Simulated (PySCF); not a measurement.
**C2H12BN2Si2 (SMILES CBN([SiH2])[SiH2]NC) (doublet): density, localisation and related maps**

```xyz
19

C    -2.3176   -1.5331    0.4589
B    -2.0827    0.0309    0.4531
N    -0.9146    0.6179   -0.0576
Si   -0.7218    2.3588   -0.0445
Si    0.4435   -0.2023   -0.8091
N     1.7881    0.0702    0.2205
C     3.1180   -0.3498   -0.1371
H    -2.5500   -1.8806   -0.5477
H    -1.4368   -2.0820    0.7829
H    -3.1478   -1.8268    1.0980
H    -2.9156    0.7538    0.8736
H    -0.4202    2.8326    1.3106
H    -1.8810    3.0197   -0.6403
H     0.5467    0.3788   -2.1618
H     0.2850   -1.6520   -0.9095
H     1.7933    0.8931    0.8044
H     3.6325    0.3789   -0.7743
H     3.0507   -1.2857   -0.6862
H     3.7205   -0.5132    0.7587
```

Geometry: GFN2-xTB.

Computed with UKS B3LYP, pcH-1 on B C H N Si, non-relativistic, mean-field spin-orbit, GIAO (PySCF).

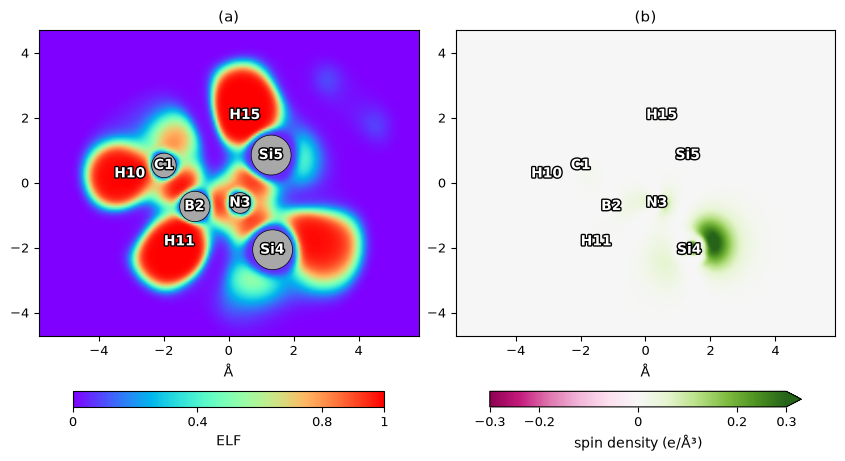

Figure 1. (a) ELF; (b) spin density on the plane of atoms Si4, N3 and Si5. Grey discs cover the atomic cores in the ELF map.

What do the fields say about this system?

Answer. The plane passes through C, B, N, Si and H nuclei. B–N (1.40 Å): the ELF peaks at about 0.90 between the atoms, as expected for a short, strongly polar bond. C–B (1.58 Å): the ELF peaks at about 1 between the atoms, as expected for a shared electron pair. Si–N (1.76 Å): the ELF peaks at about 0.90 between the atoms (a shared but strongly polarised pair). C–H (1.09 Å): the ELF climbs to about 1 towards the hydrogen, as it does in any bond to H: a covalent bond by its length. The ELF also peaks beside Si4, away from the bonds: non-bonding electrons, paired or unpaired. The unpaired spin (1 electron) lies mostly on Si4 (about 0.8), in electrons by Hirshfeld's partition.

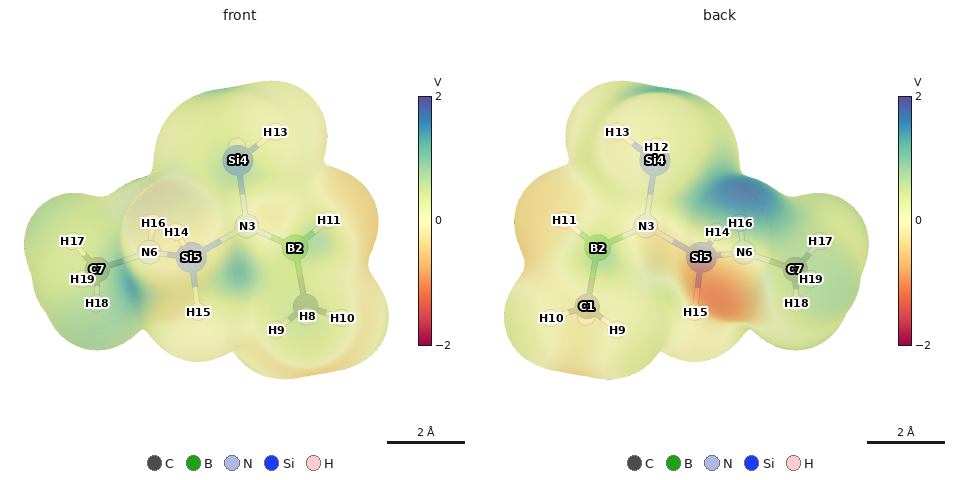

Figure 2. The electrostatic potential painted on the density surface at 0.002 e/bohr³, seen from the front and from behind; red is negative and blue positive.

Where is the surface potential most negative and most positive?

Answer. The most negative region (about −1.0 V) lies over N6, the most positive (about +1.7 V) over H16. N6 is a likely acceptor of a hydrogen bond.

Timing: the PySCF run behind this (19 atoms in its input) took 96 s on one thread of Arm Neoverse V2, with a peak memory of 1.1 GiB. The host was shared with other jobs, which can slow a run.
